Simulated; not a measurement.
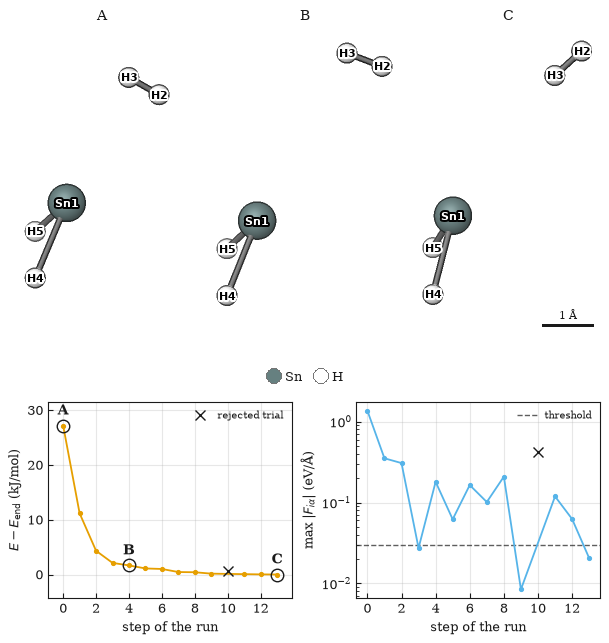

Frames of a relaxation of SnH₄, marked on the history of the run. Style: ball-and-stick. Shown from a free direction.

The run was meant to prepare an end point of a later path (reaction) calculation, from a guessed geometry; whether the relaxed structure still is that end point isn't judged here.

All numbers below come from RKS PBE0-D4/def2-TZVP. Set-up: no spin polarisation; force threshold 0.03 eV/Å; at most 50 steps.

### Describe the path.

The largest move after the best rigid fit is that of H2, 0.99 Å. Largest moves by element: H 0.99 Å, Sn 0.48 Å. Near-neighbour distances that change, for instance: H2–H3 0.707 → 0.746 Å, Sn1–H4 1.782 → 1.772 Å. The energy falls by 27.2 kJ/mol in 12 accepted moves (13 points after the start). The largest force component goes from 1.4 to 0.021 eV/Å. The line search rejected the trial step at point 10 of the run, counted from 0. The forces were under the threshold at step 3 (counted from 0), but the run went on from there. Cost: 15 s on 1 thread of Arm Neoverse V2 (shared host), peak memory 0.12 GiB. From step 0 to 4: H2 moves most (0.72 Å), energy −25.5 kJ/mol. From step 4 to 13: H3 moves most (0.48 Å), energy −1.66 kJ/mol.

Limits of the set-up: the start holds two separate molecules, 3.0 Å apart at their closest, whose relative position is a soft coordinate.
